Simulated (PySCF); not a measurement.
# MoO2: the SCF solver's settings

Aim: find out which solver settings change the answer for MoO2.

Method: method and basis as typed in the scripts; program: PySCF 2.14.0.

2 further runs of the same task are left out: 2 that didn't finish. Runs told in other sessions of the task aren't counted.

### 1 Where the work starts

MoO2: 3 atoms, charge 0, spin multiplicity 1.

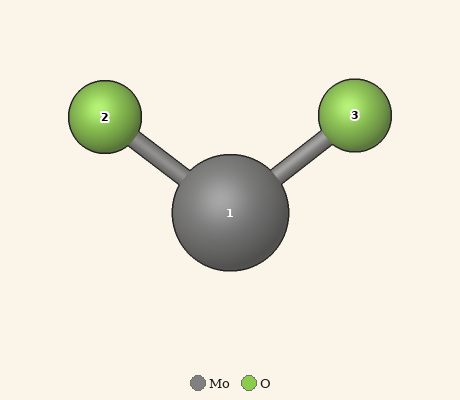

The starting geometry (molybdenum grey, oxygen green); atoms are numbered from 1 in the order of the file.

### 2 The run that the others are compared with

The input, input.py:

```python
from pyscf import gto, scf, mp

mol = gto.M(
    atom='Mo 0 0 -0.2502; O 1.3158 0 0.7663; O -1.3158 0 0.7663',
    basis='lanl2dz',
    ecp={'Mo': 'lanl2dz'},
    charge=0,
    spin=0,
    symmetry=True,
    verbose=4,
)
mf = scf.RHF(mol)
mf.level_shift = 0.3
mf.kernel()
mp.MP2(mf, frozen=2).kernel()
mf.dip_moment()
print('orbital energies (hartree):', mf.mo_energy[..., max(0, mol.nelec[1]-3):mol.nelec[0]+3].round(4))
```

The run is started by

```console
OMP_NUM_THREADS=1 python input.py
```

The log of this run is left out.

It gives: E(SCF) = -216.423648 Eh, E(MP2) − E(SCF) = -0.52264 Eh, μ = 6.58 D (of the SCF density).

### 3 Damping 0.8

Edit 1 changes damping: none → 0.8.

Edit input.py of step 2 so:

```diff
@@ -13,2 +13,4 @@
 mf.level_shift = 0.3
+mf.damp = 0.8
+mf.diis_start_cycle = 8
 mf.kernel()
```

The run is started by

```console
OMP_NUM_THREADS=1 python input.py
```

Output:

```text
PySCF version 2.14.0

[INPUT] verbose = 4
[INPUT] num. atoms = 3
[INPUT] num. electrons = 30
[INPUT] charge = 0
[INPUT] spin (= nelec alpha-beta = 2S) = 0
[INPUT] symmetry True subgroup None
[INPUT] Mole.unit = angstrom
[INPUT] Symbol           X                Y                Z      unit          X                Y                Z       unit  Magmom
[INPUT]  1 Mo     0.000000000000   0.000000000000  -0.250200000000 AA    0.000000000000   0.000000000000  -0.472809476366 Bohr   0.0
[INPUT]  2 O      1.315800000000   0.000000000000   0.766300000000 AA    2.486501634703   0.000000000000   1.448097129254 Bohr   0.0
[INPUT]  3 O     -1.315800000000   0.000000000000   0.766300000000 AA   -2.486501634703   0.000000000000   1.448097129254 Bohr   0.0

nuclear repulsion = 84.1601822115316
point group symmetry = C2v
symmetry origin: [0.         0.         0.05709579]
symmetry axis x: [-0. -1. -0.]
symmetry axis y: [1. 0. 0.]
symmetry axis z: [0. 0. 1.]
num. orbitals of irrep A1 = 17
num. orbitals of irrep A2 = 4
num. orbitals of irrep B1 = 7
num. orbitals of irrep B2 = 12
number of shells = 17
number of NR pGTOs = 93
number of NR cGTOs = 40
basis = lanl2dz
ecp = {'Mo': 'lanl2dz'}

******** <class 'pyscf.scf.hf_symm.SymAdaptedRHF'> ********
method = SymAdaptedRHF
initial guess = minao
damping factor = 0.8
level_shift factor = 0.3
DIIS = <class 'pyscf.scf.diis.CDIIS'>
diis_start_cycle = 8
diis_space = 8
diis_damp = 0
SCF conv_tol = 1e-09
SCF conv_tol_grad = None
SCF max_cycles = 50
direct_scf = True
direct_scf_tol = 1e-13
Freeze 0 electrons in irreps []
    30 free electrons in irreps A1 A2 B1 B2
Set gradient conv threshold to 3.16228e-05
Initial guess from minao.
init E= -214.996834064865
HOMO (B1) = 0.357489988357006  LUMO (A1) = 0.359060362828132  gap/eV = 0.04273
cycle= 1 E= -214.379849110712  delta_E= 0.617  |g|= 2.09  |ddm|= 4.11
HOMO (B1) = 0.239863668172441  LUMO (A1) = 0.496185785288094  gap/eV = 6.97488
cycle= 2 E= -215.079794823548  delta_E= -0.7  |g|=  1.7  |ddm|= 0.825
HOMO (B1) = 0.132233926066835  LUMO (A1) = 0.575331031728691  gap/eV = 12.05729
cycle= 3 E= -215.523907940148  delta_E= -0.444  |g|= 1.37  |ddm|= 0.572
HOMO (B1) = 0.039919381434498  LUMO (A1) = 0.657781263790877  gap/eV = 16.81288
cycle= 4 E= -215.792622949502  delta_E= -0.269  |g|=  1.1  |ddm|= 0.399
HOMO (B1) = -0.0357776073048308  LUMO (A1) = 0.741676457267897  gap/eV = 21.15560
cycle= 5 E= -215.955742965317  delta_E= -0.163  |g|= 0.893  |ddm|= 0.288
HOMO (B1) = -0.0963458156902943  LUMO (A1) = 0.823149400807316  gap/eV = 25.02074
cycle= 6 E= -216.058051913746  delta_E= -0.102  |g|= 0.736  |ddm|= 0.216
HOMO (B1) = -0.144232990211771  LUMO (A1) = 0.899430111611273  gap/eV = 28.39952
cycle= 7 E= -216.125118592894  delta_E= -0.0671  |g|= 0.618  |ddm|= 0.169
HOMO (B1) = -0.381131700090051  LUMO (A1) = 0.0505403060742244  gap/eV = 11.74639
cycle= 8 E= -216.293435879684  delta_E= -0.168  |g|= 0.579  |ddm|=  1.3
HOMO (B1) = -0.258310173657535  LUMO (A1) = 0.279057709193373  gap/eV = 14.62252
cycle= 9 E= -216.358352365084  delta_E= -0.0649  |g|= 0.442  |ddm|= 0.712
HOMO (B1) = -0.318983505125115  LUMO (A1) = 0.2432445029444  gap/eV = 15.29900
cycle= 10 E= -216.40716000362  delta_E= -0.0488  |g|= 0.125  |ddm|= 0.325
HOMO (B1) = -0.337162750856194  LUMO (A1) = 0.251244688008788  gap/eV = 16.01138
cycle= 11 E= -216.418750429133  delta_E= -0.0116  |g|= 0.0524  |ddm|= 0.234
HOMO (B1) = -0.333812833742626  LUMO (A1) = 0.259552217085178  gap/eV = 16.14629
cycle= 12 E= -216.422577598805  delta_E= -0.00383  |g|= 0.024  |ddm|= 0.157
HOMO (B1) = -0.335177976575977  LUMO (A1) = 0.257023840211534  gap/eV = 16.11463
cycle= 13 E= -216.423377138931  delta_E= -0.0008  |g|= 0.0117  |ddm|= 0.0661
HOMO (B1) = -0.333936782657321  LUMO (A1) = 0.258233161152299  gap/eV = 16.11376
cycle= 14 E= -216.42358320331  delta_E= -0.000206  |g|= 0.00592  |ddm|= 0.0345
HOMO (B1) = -0.333956521339903  LUMO (A1) = 0.258163342232049  gap/eV = 16.11240
cycle= 15 E= -216.42363389005  delta_E= -5.07e-05  |g|= 0.00281  |ddm|= 0.017
HOMO (B1) = -0.33399217441912  LUMO (A1) = 0.258129922930037  gap/eV = 16.11246
cycle= 16 E= -216.423645330085  delta_E= -1.14e-05  |g|= 0.0013  |ddm|= 0.00822
HOMO (B1) = -0.334004924494687  LUMO (A1) = 0.258132257276693  gap/eV = 16.11287
cycle= 17 E= -216.423647730735  delta_E= -2.4e-06  |g|= 0.000601  |ddm|= 0.00389
HOMO (B1) = -0.334007739273418  LUMO (A1) = 0.258129255635955  gap/eV = 16.11287
cycle= 18 E= -216.423648215937  delta_E= -4.85e-07  |g|= 0.000282  |ddm|= 0.00181
HOMO (B1) = -0.334000702041444  LUMO (A1) = 0.258134555893654  gap/eV = 16.11282
cycle= 19 E= -216.423648315394  delta_E= -9.95e-08  |g|= 0.00013  |ddm|= 0.000801
HOMO (B1) = -0.333999363050095  LUMO (A1) = 0.258133275754226  gap/eV = 16.11275
cycle= 20 E= -216.423648337364  delta_E= -2.2e-08  |g|= 6.38e-05  |ddm|= 0.000372
HOMO (B1) = -0.333995497974391  LUMO (A1) = 0.25813605802132  gap/eV = 16.11272
cycle= 21 E= -216.423648342589  delta_E= -5.22e-09  |g|= 2.99e-05  |ddm|= 0.00018
HOMO (B1) = -0.333994411548163  LUMO (A1) = 0.258136456892057  gap/eV = 16.11270
cycle= 22 E= -216.423648343955  delta_E= -1.37e-09  |g|= 1.42e-05  |ddm|= 9.84e-05
HOMO (B1) = -0.333994355784013  LUMO (A1) = 0.258136213301911  gap/eV = 16.11269
cycle= 23 E= -216.42364834427  delta_E= -3.15e-10  |g|= 6.63e-06  |ddm|= 4.89e-05
HOMO (B1) = -0.333994722497311  LUMO (A1) = -0.0418640634212402  gap/eV = 7.94928
Extra cycle  E= -216.423648344324  delta_E= -5.38e-11  |g|= 4.04e-06  |ddm|= 2.09e-05
converged SCF energy = -216.423648344324

******** <class 'pyscf.mp.mp2.RMP2'> ********
nocc = 13, nmo = 38
frozen orbitals 2
E(RMP2) = -216.946284300524  E_corr = -0.522635956199768
E(SCS-RMP2) = -216.911191329313  E_corr = -0.487542984988857
E_corr(same-spin) = -0.161100187443305
E_corr(oppo-spin) = -0.361535768756462
Dipole moment(X, Y, Z, Debye): -0.00000,  0.00000, -6.58005
orbital energies (hartree): [-0.4798 -0.4454 -0.334  -0.0419  0.0275  0.0512]
```

Run time: 1.5 s. Hardware: 1 thread of Arm Neoverse N1, shared host.

This run: E(SCF) = -216.423648 Eh (no change), 23 cycles, E(MP2) − E(SCF) = -0.52264 Eh, μ = 6.58 D (of the SCF density).

The script also starts DIIS later, which adds to the count of cycles.

### 4 Damping 0.2

Edit 2 changes damping: none → 0.2.

Edit input.py of step 2 so:

```diff
@@ -13,2 +13,4 @@
 mf.level_shift = 0.3
+mf.damp = 0.2
+mf.diis_start_cycle = 8
 mf.kernel()
```

The run is started by

```console
OMP_NUM_THREADS=1 python input.py
```

Output:

```text
PySCF version 2.14.0

[INPUT] verbose = 4
[INPUT] num. atoms = 3
[INPUT] num. electrons = 30
[INPUT] charge = 0
[INPUT] spin (= nelec alpha-beta = 2S) = 0
[INPUT] symmetry True subgroup None
[INPUT] Mole.unit = angstrom
[INPUT] Symbol           X                Y                Z      unit          X                Y                Z       unit  Magmom
[INPUT]  1 Mo     0.000000000000   0.000000000000  -0.250200000000 AA    0.000000000000   0.000000000000  -0.472809476366 Bohr   0.0
[INPUT]  2 O      1.315800000000   0.000000000000   0.766300000000 AA    2.486501634703   0.000000000000   1.448097129254 Bohr   0.0
[INPUT]  3 O     -1.315800000000   0.000000000000   0.766300000000 AA   -2.486501634703   0.000000000000   1.448097129254 Bohr   0.0

nuclear repulsion = 84.1601822115316
point group symmetry = C2v
symmetry origin: [0.         0.         0.05709579]
symmetry axis x: [-0. -1. -0.]
symmetry axis y: [1. 0. 0.]
symmetry axis z: [0. 0. 1.]
num. orbitals of irrep A1 = 17
num. orbitals of irrep A2 = 4
num. orbitals of irrep B1 = 7
num. orbitals of irrep B2 = 12
number of shells = 17
number of NR pGTOs = 93
number of NR cGTOs = 40
basis = lanl2dz
ecp = {'Mo': 'lanl2dz'}

******** <class 'pyscf.scf.hf_symm.SymAdaptedRHF'> ********
method = SymAdaptedRHF
initial guess = minao
damping factor = 0.2
level_shift factor = 0.3
DIIS = <class 'pyscf.scf.diis.CDIIS'>
diis_start_cycle = 8
diis_space = 8
diis_damp = 0
SCF conv_tol = 1e-09
SCF conv_tol_grad = None
SCF max_cycles = 50
direct_scf = True
direct_scf_tol = 1e-13
Freeze 0 electrons in irreps []
    30 free electrons in irreps A1 A2 B1 B2
Set gradient conv threshold to 3.16228e-05
Initial guess from minao.
init E= -214.996834064865
HOMO (B1) = 0.357489988357006  LUMO (A1) = 0.359060362828132  gap/eV = 0.04273
cycle= 1 E= -214.379849110712  delta_E= 0.617  |g|= 2.09  |ddm|= 4.11
HOMO (B1) = -0.268229639554198  LUMO (A1) = -0.188549102080088  gap/eV = 2.16822
cycle= 2 E= -215.538896793712  delta_E= -1.16  |g|= 1.98  |ddm|= 3.94
HOMO (B1) = -0.092917681325799  LUMO (B1) = 0.374342662260026  gap/eV = 12.71480
cycle= 3 E= -216.179717671972  delta_E= -0.641  |g|= 0.979  |ddm|= 1.79
HOMO (B1) = -0.322220375548613  LUMO (A1) = 0.26866585609722  gap/eV = 16.07883
cycle= 4 E= -216.364314728797  delta_E= -0.185  |g|= 0.398  |ddm|= 0.924
HOMO (B1) = -0.303226422528789  LUMO (A1) = 0.334390570113608  gap/eV = 17.35044
cycle= 5 E= -216.403056540867  delta_E= -0.0387  |g|= 0.178  |ddm|= 0.374
HOMO (B1) = -0.328664104665702  LUMO (A1) = 0.320939687643351  gap/eV = 17.67662
cycle= 6 E= -216.414037748031  delta_E= -0.011  |g|= 0.0837  |ddm|= 0.199
HOMO (B1) = -0.328041445936335  LUMO (A1) = 0.330166529070994  gap/eV = 17.91075
cycle= 7 E= -216.418513098646  delta_E= -0.00448  |g|= 0.0555  |ddm|= 0.115
HOMO (B1) = -0.332475953079321  LUMO (A1) = 0.25448896667146  gap/eV = 15.97213
cycle= 8 E= -216.421408027066  delta_E= -0.00289  |g|= 0.0351  |ddm|= 0.111
HOMO (B1) = -0.332450116357072  LUMO (A1) = 0.257492600302008  gap/eV = 16.05316
cycle= 9 E= -216.422642783685  delta_E= -0.00123  |g|= 0.0248  |ddm|= 0.069
HOMO (B1) = -0.333766766260004  LUMO (A1) = 0.256672676261276  gap/eV = 16.06668
cycle= 10 E= -216.423184460932  delta_E= -0.000542  |g|= 0.0162  |ddm|= 0.0448
HOMO (B1) = -0.334153664859091  LUMO (A1) = 0.258315980440933  gap/eV = 16.12192
cycle= 11 E= -216.423545512337  delta_E= -0.000361  |g|= 0.00736  |ddm|= 0.0458
HOMO (B1) = -0.334514779391022  LUMO (A1) = 0.257971524201421  gap/eV = 16.12237
cycle= 12 E= -216.423620798008  delta_E= -7.53e-05  |g|= 0.00365  |ddm|= 0.0196
HOMO (B1) = -0.334006653757659  LUMO (A1) = 0.258136093170642  gap/eV = 16.11302
cycle= 13 E= -216.423641536443  delta_E= -2.07e-05  |g|= 0.00179  |ddm|= 0.0105
HOMO (B1) = -0.333994093384163  LUMO (A1) = 0.258172293072739  gap/eV = 16.11367
cycle= 14 E= -216.423646767193  delta_E= -5.23e-06  |g|= 0.000892  |ddm|= 0.00537
HOMO (B1) = -0.334007560529912  LUMO (A1) = 0.258127298940037  gap/eV = 16.11281
cycle= 15 E= -216.423648004941  delta_E= -1.24e-06  |g|= 0.000409  |ddm|= 0.00271
HOMO (B1) = -0.333995256926585  LUMO (A1) = 0.258144435638432  gap/eV = 16.11294
cycle= 16 E= -216.423648273804  delta_E= -2.69e-07  |g|= 0.000191  |ddm|= 0.00135
HOMO (B1) = -0.333997221863654  LUMO (A1) = 0.25813083679767  gap/eV = 16.11263
cycle= 17 E= -216.423648329348  delta_E= -5.55e-08  |g|= 9.04e-05  |ddm|= 0.000607
HOMO (B1) = -0.333993383427834  LUMO (A1) = 0.258135632180946  gap/eV = 16.11265
cycle= 18 E= -216.42364834135  delta_E= -1.2e-08  |g|= 4.2e-05  |ddm|= 0.000282
HOMO (B1) = -0.333993325076776  LUMO (A1) = 0.258135466249588  gap/eV = 16.11265
cycle= 19 E= -216.423648343677  delta_E= -2.33e-09  |g|= 1.97e-05  |ddm|= 0.00011
HOMO (B1) = -0.33399382988417  LUMO (A1) = 0.258136105010564  gap/eV = 16.11268
cycle= 20 E= -216.423648344192  delta_E= -5.15e-10  |g|= 9.05e-06  |ddm|= 5.12e-05
HOMO (B1) = -0.333994253407525  LUMO (A1) = -0.0418643185686269  gap/eV = 7.94926
Extra cycle  E= -216.42364834431  delta_E= -1.18e-10  |g|= 4.76e-06  |ddm|= 2.61e-05
converged SCF energy = -216.42364834431

******** <class 'pyscf.mp.mp2.RMP2'> ********
nocc = 13, nmo = 38
frozen orbitals 2
E(RMP2) = -216.946284872045  E_corr = -0.522636527734542
E(SCS-RMP2) = -216.911191850378  E_corr = -0.487543506067878
E_corr(same-spin) = -0.161100377554122
E_corr(oppo-spin) = -0.36153615018042
Dipole moment(X, Y, Z, Debye): -0.00000, -0.00000, -6.58005
orbital energies (hartree): [-0.4798 -0.4454 -0.334  -0.0419  0.0275  0.0512]
```

Run time: 1.5 s. Hardware: 1 thread of Arm Neoverse N1, shared host.

Result: E(SCF) = -216.423648 Eh (no change), 20 cycles, E(MP2) − E(SCF) = -0.52264 Eh, μ = 6.58 D (of the SCF density).

The script also starts DIIS later, which adds to the count of cycles.

(Part 1 of 2 ends here.)
